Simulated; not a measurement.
## RbH (model cell, started as wurtzite): phonon inputs changed

Which inputs matter for the phonons of RbH (model cell, started as wurtzite), and which break the run?

Calculated with an electronic-structure code; DFT PBEsol, scalar-relativistic, plane waves, PAW.

The structure was built from a prototype and need not be the compound's stable phase.

### 1. The starting structure

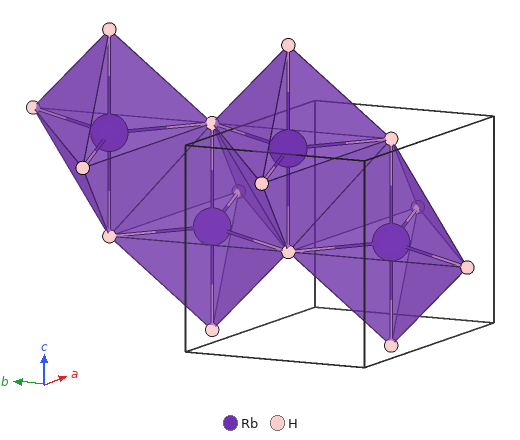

The cell as given, from a free direction (rubidium purple, hydrogen pink). 1×2×1 cells are drawn. Some periodic images of atoms are drawn too.

### 2. Modes at Γ

The cell comes from relaxations at this level that are not shown. The zone centre comes first: it holds the modes that light can see, as far as symmetry allows. The response to a homogeneous field gives the Born charges and the dielectric tensor, and its change with displacement the Raman tensors.

input.yaml

```yaml
crystal:
  lattice:
    - [4.9545800131, 0.0, 0.0]
    - [-2.4772900065, 4.2907921565, 0.0]
    - [0.0, 0.0, 5.8899644473]
  atoms:
    - { symbol: Rb, position: [0.3333333333, 0.6666666667, -0.0625] }
    - { symbol: Rb, position: [0.6666666667, 0.3333333333, 0.4375] }
    - { symbol: H, position: [0.3333333333, 0.6666666667, 0.4375] }
    - { symbol: H, position: [0.6666666667, 0.3333333333, 0.9375] }
kpoints:
  mp_grid: { grid: [6, 6, 4] }
hamiltonian:
  xc: pbesol
scf:
  occupations: { method: fixed }
output:
  eigenvalues: true
phonons:
  method: dfpt
  dielectric: true
  rigid_motions: translations
  raman: true
```

Command:

```bash
dft run input.yaml --threads 4 --pin off --max-ram 7168MiB --backend cpu --events-out ev --progress --plain --runs-dir out
```

Numbers of over 12 decimals in the logs are rounded to 6 here.

The log of the run:

```text
Engine: dft, x86_64-unknown-linux-gnu
Pseudopotentials: kind: paw
Pseudopotential: Rb, paw, valence charge 9, recommended cutoff 420 eV (normal), Rb.paw
Pseudopotential: H, paw, valence charge 1, recommended cutoff 420 eV (normal), H.paw
Functional definition: PBEsol
  exchange = pbesol_x
  correlation = pbesol_c
Crystal: 4 atoms, lattice volume = 125.215 Å³
Basis set: ecut = 420 eV, 2449 PW (Γ), exchange–correlation on 72×72×80 points (8 copies of the dense FFT grid, shifted against one another)
Bands: 14, of which v1, the nominal top of the filled ones, is band 10 counted from 1 (9 counted from 0)
Symmetry: 24 space group operations
k-points: 47 of 144 (irreducible under 2 space group operations, time reversal used)
Non-local potential: Rb, projectors of the file, l = 0: 3, l = 1: 2, l = 2: 2
Non-local potential: H, projectors of the file, l = 0: 2, l = 1: 1
PAW form: soft (Blöchl's): semilocal exchange-correlation on the pseudo side does not see the compensation charge
PAW frozen core: Rb, regenerated for the run's functional, and the local potential with it (the file was generated under x = pbe(κ = 0.804, μ = 0.219515), c = pbe(β = 0.066725))
PAW one-centre angular grid: Rb, 110 points (default); XC on 64 Gauss nodes
PAW one-centre angular grid: H, 110 points (default); XC on 64 Gauss nodes
Initial density: superposition of atomic densities (neutral atoms: chi_scale 0, normalization atom), corrected by the library's trained network
Initial wavefunctions: pseudopotential atomic-orbital guess
Functional: x = pbesol(κ = 0.804, μ = 0.123457), c = pbesol(β = 0.046)
SCF iter   1: F=—  HF=-6465.804995 eV  |F-HF|=—  |Δ(HF+E_count)|=         —  Δρ=3.81e-3  dr2=1.70e-2  ethr=1.77e-3  ⟨swp⟩=5.7  Hψ=3362  notcnv=0  defer=86
preconditioner: auto → Resta (q_TF=auto, 2.010 Å⁻¹)  ε∞=2.1  [insulator: Δε(μ)=2.977 eV  Ē_g=12.447 eV  n_scr=20 (ndim 8)  ℏωp=13.3 eV  f_vac=0.157  ε∞_Penn≈2.1]
SCF iter   2: F=—  HF=-6465.801823 eV  |F-HF|=—  |Δ(HF+E_count)|=   3.17e-3  Δρ=1.20e-3  dr2=1.69e-3  ethr=8.49e-5  ⟨swp⟩=2.1  Hψ=1210  notcnv=0  defer=93
SCF iter   3: F=—  HF=-6465.802275 eV  |F-HF|=—  |Δ(HF+E_count)|=   4.53e-4  Δρ=2.00e-4  dr2=8.88e-5  ethr=8.47e-6  ⟨swp⟩=3.0  Hψ=937  notcnv=0  defer=93
SCF iter   4: F=—  HF=-6465.802596 eV  |F-HF|=—  |Δ(HF+E_count)|=   3.21e-4  Δρ=5.62e-5  dr2=8.41e-6  ethr=4.44e-7  ⟨swp⟩=3.0  Hψ=1220  notcnv=0  defer=93
SCF iter   5: F=—  HF=-6465.802609 eV  |F-HF|=—  |Δ(HF+E_count)|=   1.29e-5  Δρ=1.12e-5  dr2=1.91e-7  ethr=4.21e-8  ⟨swp⟩=2.1  Hψ=1118  notcnv=0  defer=80
SCF iter   6: F=—  HF=-6465.802610 eV  |F-HF|=—  |Δ(HF+E_count)|=   1.01e-6  Δρ=4.79e-6  dr2=6.34e-8  ethr=9.57e-10  ⟨swp⟩=2.2  Hψ=1046  notcnv=0  defer=18
SCF iter   7: F=—  HF=-6465.802610 eV  |F-HF|=—  |Δ(HF+E_count)|=   1.05e-7  Δρ=4.81e-7  dr2=5.85e-10  ethr=3.17e-10  ⟨swp⟩=2.2  Hψ=1011  notcnv=0  defer=19
SCF iter   8: F=-6465.802610 eV  HF=-6465.802610 eV  |F-HF|=2.00e-11  |Δ(HF+E_count)|=   1.73e-9  Δρ=7.10e-8  dr2=2.94e-12  ethr=1.00e-12  ⟨swp⟩=11.0  Hψ=5142  notcnv=0
SCF 1 converged in 8 iterations: F = -6465.802610 eV  dr2 = 2.94e-12
  greatest PAW one-centre occupation: 0.974 electrons in one spin orbital (limit 2), on the Rb atom at site 1 (counted from 0), in its partial waves of l = 0
DFPT response loops at Γ: preconditioner auto → none (the input reference at scf.mixing.eps_inf says where Resta's filter doesn't serve); β = 0.50; Broyden in place of MSR1
── the response to a field inside a basis, on 8×8×6 k-points: an SCF that follows is theirs, and a resumed run solves both again ──
Bands: 11, of which v1, the nominal top of the filled ones, is band 10 counted from 1 (9 counted from 0)
k-points: 60 of 384 (irreducible under 8 space group operations)
Initial density: handed on by an earlier stage of this run
Initial wavefunctions: pseudopotential atomic-orbital guess (no wavefunctions were taken with the density)
Eigensolver: Dense (60 Hₖ)
SCF iter   1: F=—  HF=-6465.801667 eV  |F-HF|=—  |Δ(HF+E_count)|=         —  Δρ=1.35e-4  dr2=4.44e-6  ethr=1.00e-1
preconditioner: auto → Resta (q_TF=auto, 2.010 Å⁻¹)  ε∞=2.4  [insulator: Δε(μ)=3.202 eV  Ē_g=11.242 eV  n_scr=20 (ndim 8)  ℏωp=13.3 eV  f_vac=0.163  ε∞_Penn≈2.4]
SCF iter   2: F=—  HF=-6465.801671 eV  |F-HF|=—  |Δ(HF+E_count)|=   4.55e-6  Δρ=6.88e-5  dr2=1.11e-6  ethr=2.22e-8
SCF iter   3: F=—  HF=-6465.801673 eV  |F-HF|=—  |Δ(HF+E_count)|=   1.90e-6  Δρ=4.59e-6  dr2=9.32e-9  ethr=5.56e-9
SCF iter   4: F=—  HF=-6465.801673 eV  |F-HF|=—  |Δ(HF+E_count)|=   9.53e-9  Δρ=3.37e-7  dr2=1.23e-10  ethr=4.66e-11
SCF iter   5: F=-6465.801673 eV  HF=-6465.801673 eV  |F-HF|=2.27e-11  |Δ(HF+E_count)|=  2.37e-10  Δρ=7.67e-8  dr2=1.00e-11  ethr=1.00e-12
SCF 1 converged in 5 iterations: F = -6465.801673 eV  dr2 = 1.00e-11
DFPT response loops at Γ: mixed as the last ones told, above
DFPT response loops at Γ: mixed as the last ones told, above
SCF converged after 8 iterations
Free energy (F): -6465.802610 eV
Harris-Foulkes:  -6465.802610 eV  (|F-HF|=2.00e-11)
Internal energy: -6465.802610 eV  (E = F + TS)
E sigma→0 (E₀):  -6465.802610 eV
Fermi energy:    1.378819 eV
--- Per-component energies (eV) ---
  E_band       = -199.906166
  E_kinetic    = 410.857467
  E_local      = -1266.944569  (includes V_loc(G=0)·N_el)
  E_nonlocal   = 352.062671
  E_hartree    = 338.116592
  E_xc         = -275.739059
  E_vxc        = -294.930105  (∫ρ·V_xc dr)
  E_paw        = -5139.252314  (= ΣΔE_a)
  E_vpaw       = -77.182719  (= ΣTr[D̂ρ^β])
  E_aug_tail   = -0.002093  (compensation charges beyond the density's cutoff)
  E_ewald      = -885.148646
  E_core_change = 0.247341  (= ΣΔE_core)
  E_smearing   = -0.000000  (= −TS)
  E_closure    = 0.000000  (closes the sum)
  Σ components = -6465.802610   (vs F -6465.802610, Δ=0.00e0)
--- Band table (eV; the first three rows and the last of 47) ---
  k-point 0: bands = [... 6 lower, -8.6344, -8.5130, -0.2673, 0.8351, 6.4102, 6.9527, 6.9527, 7.0089]
  k-point 1: bands = [... 6 lower, -8.6574, -8.6000, 0.0375, 0.8701, 6.3791, 6.4362, 6.7411, 6.7411]
  k-point 2: bands = [... 6 lower, -8.7131, -8.7131, 0.6319, 0.6319, 6.1337, 6.1337, 6.7846, 6.7846]
  k-point 46: bands = [... 6 lower, -8.6680, -8.5801, 0.9347, 1.2139, 4.7189, 5.4697, 6.6986, 6.8047]
--- Phonons (Γ-DFPT): 4 representative perturbations + reference, on 47 of 144 k-points (Σ response iterations 12) ---
  k mesh reduced under 2 symmetry operations, with k and −k counted as one. Each operation leaves every solved perturbation unchanged. A smaller set is not considered because the run solves the response to a homogeneous field
  ASR residual: 8.159e-5 → 0.000e0 eV/Å²; symmetrization residual: 3.404e-7 eV/Å²
  ASR residual per site (eV/Å²): 8.16e-5 8.16e-5 1.01e-5 1.01e-5
  Γ frequencies (cm⁻¹): 0.00 0.00 0.00 54.74 54.74 86.35 440.18 513.37 513.37 524.40 524.40 567.75
  ε∞ (high-frequency dielectric tensor):
        2.501402     0.000000    -0.000000
        0.000000     2.501402     0.000000
       -0.000000     0.000000     2.609924
  ε⁰ (static dielectric tensor: ions relaxed, cell fixed):
        5.029597     0.000000    -0.000000
        0.000000     5.029597    -0.000000
       -0.000000    -0.000000     6.938045
  ε⁰ − ε∞ (ionic part):
        2.528194     0.000000    -0.000000
        0.000000     2.528194    -0.000000
       -0.000000    -0.000000     4.328121
  softest optical mode at Γ: 54.74 cm⁻¹; the repairs (sum rule, projections) moved no ω² at Γ by more than (1.95 cm⁻¹)²
  Born effective charges Z* (e; rows j = field, columns β = displacement):
    site 0:
         0.91902    0.00000   -0.00000
         0.00000    0.91902   -0.00000
        -0.00000   -0.00000    1.03103
    site 1:
         0.91902    0.00000   -0.00000
         0.00000    0.91902   -0.00000
        -0.00000   -0.00000    1.03103
    site 2:
        -0.91902   -0.00000    0.00000
        -0.00000   -0.91902    0.00000
         0.00000    0.00000   -1.03103
    site 3:
        -0.91902   -0.00000    0.00000
        -0.00000   -0.91902    0.00000
         0.00000    0.00000   -1.03103
  Z* charge neutrality: 2.033e-3 e pre-enforcement
  solved inside a basis spanned on kpoints, on 8×8×6 k-points: ε∞ is read to err by 5.3e-3, Z* by 1.0e-2 e (field_mesh: kpoints solves on kpoints); Z* is corrected for what the basis lacks
  Raman tensors (in the event stream and the table raman_tensors.tsv): an entry may err by 5.9e-3 Å², one of the second-order susceptibility by 5.6e-20 pm/V (basis, points and sum rule); their sum over the sites missed zero by 8.882e-16 Å² ahead of its enforcement
  optical modes at Γ without the LO–TO term, one row a degenerate level:
      ω (cm⁻¹)  modes    IR ((D/Å)²/amu)  static Raman (Å⁴/amu)  depolarisation
         54.74      2             0.0000                 0.3493           0.750
         86.35      1             0.0000                 0.0000               —
        440.18      1            49.2339                 0.0000               —
        513.37      2            78.2356                 0.0000               —
        524.40      2             0.0000                59.8480           0.750
        567.75      1             0.0000                 0.0000               —
  optical modes at Γ + LO–TO along q̂ = [1.0000, 0.0000, 0.0000]:
      ω (cm⁻¹)  modes    IR ((D/Å)²/amu)  static Raman (Å⁴/amu)  depolarisation
         54.74      2             0.0000                 0.3493           0.750
         86.35      1             0.0000                 0.0000               —
        440.18      1            49.2339                 0.0000               —
        513.37      1            39.1178                 0.0000               —
        524.40      2             0.0000                59.8480           0.750
        567.75      1             0.0000                 0.0000               —
        727.96      1            39.1178                 0.0000               —
  optical modes at Γ + LO–TO along q̂ = [0.0000, 1.0000, 0.0000]:
      ω (cm⁻¹)  modes    IR ((D/Å)²/amu)  static Raman (Å⁴/amu)  depolarisation
         54.74      2             0.0000                 0.3493           0.750
         86.35      1             0.0000                 0.0000               —
        440.18      1            49.2339                 0.0000               —
        513.37      1            39.1178                 0.0000               —
        524.40      2             0.0000                59.8480           0.750
        567.75      1             0.0000                 0.0000               —
        727.96      1            39.1178                 0.0000               —
  optical modes at Γ + LO–TO along q̂ = [0.0000, 0.0000, 1.0000]:
      ω (cm⁻¹)  modes    IR ((D/Å)²/amu)  static Raman (Å⁴/amu)  depolarisation
         54.74      2             0.0000                 0.3493           0.750
         86.35      1             0.0000                 0.0000               —
        513.37      2            78.2356                 0.0000               —
        524.40      2             0.0000                59.8480           0.750
        567.75      1             0.0000                 0.0000               —
        717.69      1            49.2339                 0.0000               —
```

The job ended after 64 s (4 threads of Intel Xeon Platinum 8488C (Sapphire Rapids), shared host; peak memory 1.1 GiB).

Numbers from this step:

* gap on the k-mesh: 3.152 eV
* volume per atom: 31.30 Å³
* sum-rule residual before enforcement: 8.16e-5 eV/Å²
* miss of the charge sum rule: 0.002033 e
* estimated error of the dielectric tensor: 0.005291
* estimated error of the Born charges: 0.01031 e
* point group: 6/mmm
* highest optical mode at the zone centre (no LO-TO term): 567.8 cm⁻¹
* lowest optical zone-centre mode: 54.74 cm⁻¹
* mean high-frequency dielectric constant: 2.538
* largest Born charge (third of the trace): 0.9563 e
* mean static dielectric constant: 5.666
* top of the zone-centre spectrum with the field: 728.0 cm⁻¹

Without the LO-TO term. Patterns of degenerate modes are one choice out of their space. Modes at Γ, with each element's share of the kinetic energy:

```tsv
mode	frequency (cm⁻¹)	symmetry	Rb %	H %
1	0.0	acoustic	99	1
2	0.0	acoustic	99	1
3	0.0	acoustic	99	1
4	54.7	E2g	99	1
5	54.7	E2g	99	1
6	86.3	B1g	100	0
7	440.2	A2u	1	99
8	513.4	E1u	1	99
9	513.4	E1u	1	99
10	524.4	E2g	1	99
11	524.4	E2g	1	99
12	567.8	B1g	0	100
```

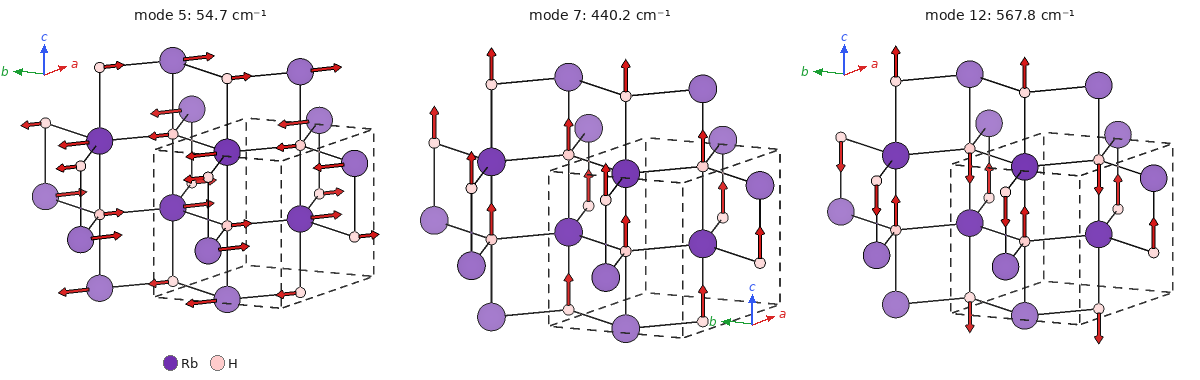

Displacement patterns of modes 5, 7 and 12 at Γ; arrows are exaggerated. 1×2×1 cells are drawn. Some periodic images of atoms are drawn too.

Before it was imposed, the acoustic sum rule was missed by 8.2e-5 eV/Å² and the charge sum rule by 0.0020 e. Small misses are needed for a sound result but don't prove that mesh and cutoff are converged. The lowest optical mode is real, 54.7 cm⁻¹.

### 3. Response at finite wavevector

Stability and thermal properties need the whole zone. Linear response on a 2×2×2 q mesh gives force constants as far as a supercell of that size would, and the tensors from the zone-centre run are typed in so that the long-range dipole term is interpolated apart.

input.yaml, the sections that differ from step 2:

```yaml
phonons:
  method: dfpt
  qmesh: [2, 2, 2]
  temperatures: { t_max: 1000, t_step: 50 }
  qpath:
    path:
      - [[0.0, 0.0, 0.0], [0.5, 0.0, 0.0], [0.33333333, 0.33333333, 0.0], [0.0, 0.0, 0.0], [0.0, 0.0, 0.5], [0.5, 0.0, 0.5], [0.33333333, 0.33333333, 0.5], [0.0, 0.0, 0.5]]
      - [[0.5, 0.0, 0.5], [0.5, 0.0, 0.0]]
      - [[0.33333333, 0.33333333, 0.5], [0.33333333, 0.33333333, 0.0]]
    npoints: 10
  non_analytic_term:
    high_frequency_dielectric_tensor: [[2.5014, 0.0, 0.0], [0.0, 2.5014, 0.0], [0.0, 0.0, 2.6099]]
    born_effective_charges:
      - { species: Rb, tensor: [[0.919, 0.0, 0.0], [0.0, 0.919, 0.0], [0.0, 0.0, 1.031]] }
      - { species: Rb, tensor: [[0.919, 0.0, 0.0], [0.0, 0.919, 0.0], [0.0, 0.0, 1.031]] }
      - { species: H, tensor: [[-0.919, 0.0, 0.0], [0.0, -0.919, 0.0], [0.0, 0.0, -1.031]] }
      - { species: H, tensor: [[-0.919, 0.0, 0.0], [0.0, -0.919, 0.0], [0.0, 0.0, -1.031]] }
    source: "zone-centre run at this cell"
# crystal, kpoints, hamiltonian, scf, output: as in step 2
```

The log of the run:

```text
Warning: phonons: the dynamical matrix that this run interpolates holds no multipole term above the dipole-dipole one, and a site of this crystal is no centre of inversion, so its interpolated transverse optical and acoustic branches and sound speeds can stay off near Gamma, and the density of states and the thermodynamics with them. What a run solves at a wave vector of phonons.qpoints, Gamma apart, where the deck admits one, is free of this, and under fd what a larger phonons.supercell samples
[...]
Crystal: 4 atoms, lattice volume = 125.215 Å³
Basis set: ecut = 420 eV, 2449 PW (Γ), exchange–correlation on 72×72×80 points (8 copies of the dense FFT grid, shifted against one another)
Bands: 14, of which v1, the nominal top of the filled ones, is band 10 counted from 1 (9 counted from 0)
Symmetry: 24 space group operations
k-points: 21 of 144
[...]
SCF iter   1: F=—  HF=-6465.805072 eV  |F-HF|=—  |Δ(HF+E_count)|=         —  Δρ=3.78e-3  dr2=1.66e-2  ethr=1.77e-3  ⟨swp⟩=5.7  Hψ=1504  notcnv=0  defer=36
[...]
SCF iter   8: F=-6465.802610 eV  HF=-6465.802610 eV  |F-HF|=1.55e-11  |Δ(HF+E_count)|=   1.32e-9  Δρ=5.57e-8  dr2=2.19e-12  ethr=1.00e-12  ⟨swp⟩=8.6  Hψ=2317  notcnv=0
SCF 1 converged in 8 iterations: F = -6465.802610 eV  dr2 = 2.19e-12
[...]
NSCF: frozen V_eff on 21 k-points
[...]
DFPT response loops at q = (0, 0, 0) (fractional): preconditioner auto → none (the input reference at scf.mixing.eps_inf says where Resta's filter doesn't serve); β = 0.50; Broyden in place of MSR1
[...]
SCF converged after 8 iterations
Free energy (F): -6465.802610 eV
[...]
Internal energy: -6465.802610 eV  (E = F + TS)
E sigma→0 (E₀):  -6465.802610 eV
Fermi energy:    1.378820 eV
[...]
--- Band table (eV; the first three rows and the last of 21) ---
  k-point 0: bands = [... 6 lower, -8.6344, -8.5130, -0.2673, 0.8351, 6.4102, 6.9527, 6.9527, 7.0089]
  k-point 1: bands = [... 6 lower, -8.6574, -8.6000, 0.0375, 0.8701, 6.3791, 6.4362, 6.7411, 6.7411]
  k-point 2: bands = [... 6 lower, -8.7131, -8.7131, 0.6319, 0.6319, 6.1337, 6.1337, 6.7846, 6.7846]
  k-point 20: bands = [... 6 lower, -8.5555, -8.5555, 1.3788, 1.3788, 5.3615, 5.3615, 5.4897, 5.4897]
--- Phonons (Γ-DFPT): 4 representative perturbations + reference (Σ response iterations 12) ---
  ASR residual: 7.098e-5 → 0.000e0 eV/Å²; symmetrization residual: 4.446e-7 eV/Å²
  ASR residual per site (eV/Å²): 7.10e-5 7.10e-5 1.78e-5 1.78e-5
[...]
--- Phonons (arbitrary-q DFPT): 4 irreducible q on the 2×2×2 mesh ---
  q = [0.0000, 0.0000, 0.0000] (star 1, of the zone-centre solve; hermiticity 5.79e-7, symmetrization 4.57e-11): -0.00 -0.00 -0.00 54.74 54.74 86.35 440.18 513.37 513.37 524.40 524.40 567.75
  q = [0.0000, 0.0000, -0.5000] (star 1, 4 solved perturbations in 120 linear systems a pass and spin channel, the states on 39 of 144 k-point pairs; hermiticity 2.28e-7, symmetrization 3.86e-8): 40.80 40.80 40.80 40.80 72.96 72.96 523.17 523.17 523.17 523.17 670.58 670.58
  q = [0.0000, -0.5000, 0.0000] (star 3, 6 solved perturbations on 39 of 144 k-point pairs; hermiticity 3.75e-7, symmetrization 1.48e-10): 20.24 51.07 66.44 68.93 69.52 81.67 475.80 485.78 523.68 536.47 626.74 668.48
[...]
sum rule: each row above includes the acoustic sum rule's correction from the zone centre's row sums; it moved no ω² by more than (2.19 cm⁻¹)²
  mesh force constants: q→R imaginary residual 2.37e-17; ASR residual 7.098e-5 → 0.000e0 eV/Å²; symmetrization residual 2.665e-15 eV/Å²
  interpolated dispersion: 94 rows × 12 modes
  density of states and harmonic sums: on the 14×14×12 q-mesh, interpolated from the force constants of a 2×2×2 supercell (with the dipole–dipole term of supplied tensors)
  largest difference from the sums on the solved wave vectors: F 9.18e-2 eV, S 1.24e-4 and C_V 3.17e-5 eV/K
  zero-point energy: 0.231571 eV/cell   skipped modes (ω ≤ 0): 3   left out of the sums: 1.06e-4 of the cell's modes: C_V's classical limit lies that fraction below 3 k_B per atom; for a crystal, a wire or a layer, F and S can be off by more, and a phonons.interpolated_qmesh denser along its periods is the remedy for the sampling
```

It took 24 s on 4 threads; peak memory 0.68 GiB; 84 s of CPU time.

This step gave:

```yaml
sum_rule_residual_before_enforcement: 7.10e-5 eV/Å²
lowest_frequency_on_the_path: 0 cm⁻¹
highest_frequency_on_the_path_or_at_a_solved_wavevector: 728 cm⁻¹
mean_frequency: 311.3 cm⁻¹
debye_temperature_second_moment: 751 K
logarithmic_mean_frequency: 176.9 cm⁻¹
lowest_mode_on_the_q_mesh_acoustic_modes_at_gamma_apart: 20.24 cm⁻¹
zero_point_energy_per_atom: 57.89 meV
heat_capacity_at_300_k: 19.42 J/(mol atoms K)
vibrational_entropy_at_300_k: 32.32 J/(mol atoms K)
edges_of_the_widest_gap_between_branches_on_path_and_mesh: 88.3, 440.2 cm⁻¹
```

Frequencies (cm⁻¹) solved at each irreducible wavevector; negative means imaginary. Frequencies by wavevector, by row:

```tsv
q in reciprocal lattice units	star	mode 1	mode 2	mode 3	mode 4	mode 10	mode 11	mode 12
0 0 0	1	0	0	0	54.7	524.4	524.4	567.8
0 0 -0.5	1	40.8	40.8	40.8	40.8	523.2	670.6	670.6
0 -0.5 0	3	20.2	51.1	66.4	68.9	536.5	626.7	668.5
0 -0.5 -0.5	3	53.5	53.5	54.8	54.8	511.9	697.5	697.5
```

Symmetry leaves 4 wavevectors to solve. The lowest mode among them, the acoustic zeros apart, lies at q = (0, -0.5, 0) and is real, 20.2 cm⁻¹.

(Part 1 of 3 ends here.)

[Logs are printed without paths, hosts, clocks, repeated set-up lines and the standing remarks that a program may print on its own settings, such as how far it seeks lower states.]

[Hosts, paths, dates, database ids (printed as entryN), source tags and the programs' standing remarks are cut or masked in the printed files.]
